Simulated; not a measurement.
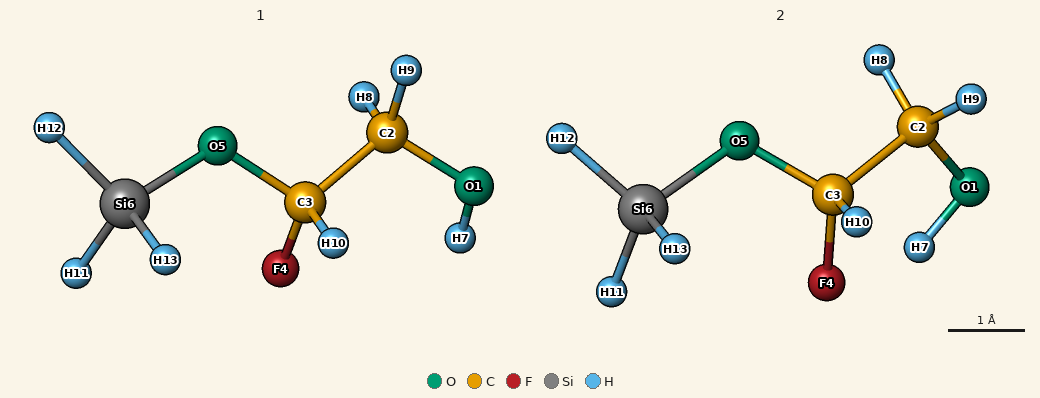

Two geometries of C2H7FO2Si, drawn at one scale. One is the start of a relaxation, the other its converged end. The picture is a ball-and-stick view, seen at a tilt.

These are results of RKS B3LYP-D4/STO-3G, not measurements. Settings: no spin polarisation; force threshold 0.02 eV/Å; at most 40 steps.

> Which of the two is the end point?

Structure 2 is the relaxed one. The run prepares the start of a later molecular dynamics calculation, from a guessed geometry. H7 moves most after the best rigid fit: 0.82 Å. Largest moves by element: H 0.82 Å, O 0.80 Å, F 0.48 Å, C 0.27 Å, Si 0.15 Å. Some distances before and after: C3–F4 1.292 → 1.441 Å, O5–Si6 1.635 → 1.732 Å, O1–C2 1.376 → 1.460 Å, C2–C3 1.521 → 1.602 Å. Among the angles between lasting bonds that change: C2–O1–H7 108.6° → 97.2°, C2–C3–F4 111.7° → 104.5°, C3–O5–Si6 118.4° → 112.4°. Among other motions, groups turn about C2–C3 by about 50°, O1–C2 by about 50°. After 15 accepted moves (16 points after the start) the energy has fallen by 31.4 kcal/mol. The largest force component goes from 5.8 to 0.015 eV/Å. The line search rejected the trial step at point 8 of the run, counted from 0. The run took 43 s on 1 thread of Intel(R) Xeon(R) Platinum 8488C (Sapphire Rapids), on a shared host, peak memory 0.17 GiB.

Limits of the set-up: STO-3G is a minimal basis, so the numbers are rough.
